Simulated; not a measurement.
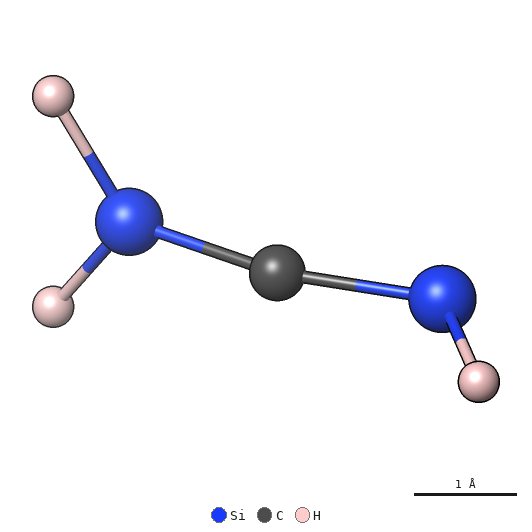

The species is neutral and a spin doublet. The geometry was computed by an optimisation with PBE-D4/def2-SVP. No frequency run is at hand to confirm it as a minimum.

Description:

The molecule is CH₃Si₂. It is an open-shell species. Coordination, clear cases only: 1 Si bent; 1 Si trigonal planar.

Cost: the calculation behind this (6 atoms in its input) took 13 s (wall time) on 2 threads of Intel Xeon Platinum 8488C. The host was shared, and the program was a development build.
